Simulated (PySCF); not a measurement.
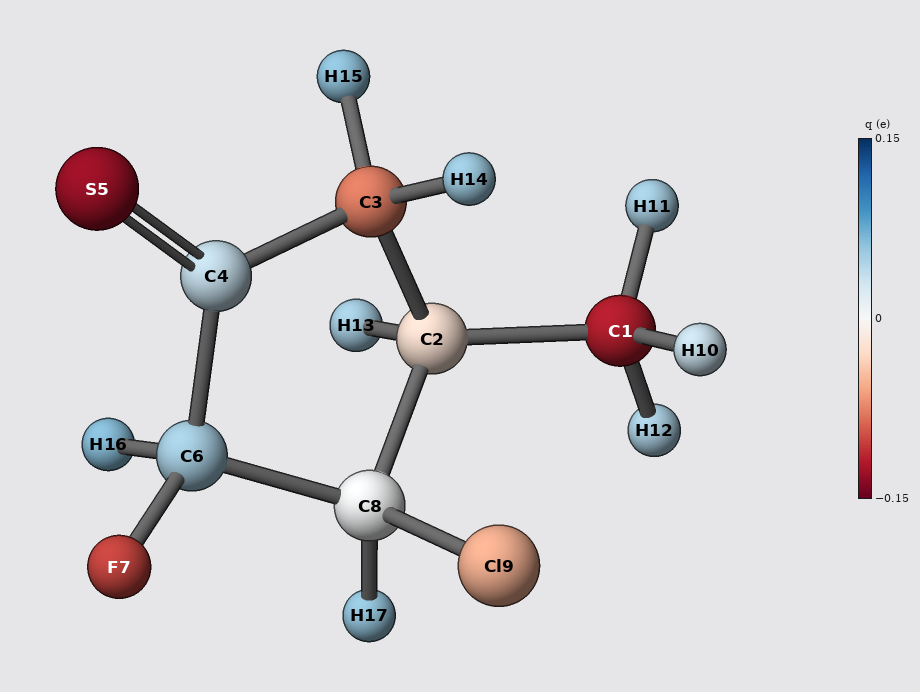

Atoms are coloured by their Hirshfeld charges. The geometry was computed by an optimisation with PBE0-D3(BJ)/def2-SVP. No frequency run is at hand to confirm it as a minimum. Method: PBE0/pcSseg-1 in cyclohexane (IEF-PCM) (PySCF 2.14.0).

Give the Hirshfeld charges atom by atom.

```tsv
atom	value (e)
C1	−0.12
C2	−0.02
C3	−0.08
C4	0.03
S5	−0.13
C6	0.05
F7	−0.10
C8	0.00
Cl9	−0.05
H10	0.03
H11	0.05
H12	0.05
H13	0.05
H14	0.05
H15	0.06
H16	0.06
H17	0.06
```

The PBE0/pcSseg-1 NMR shielding run behind this (17 atoms in its input) took 87 s of wall time on one thread (processor not recorded).
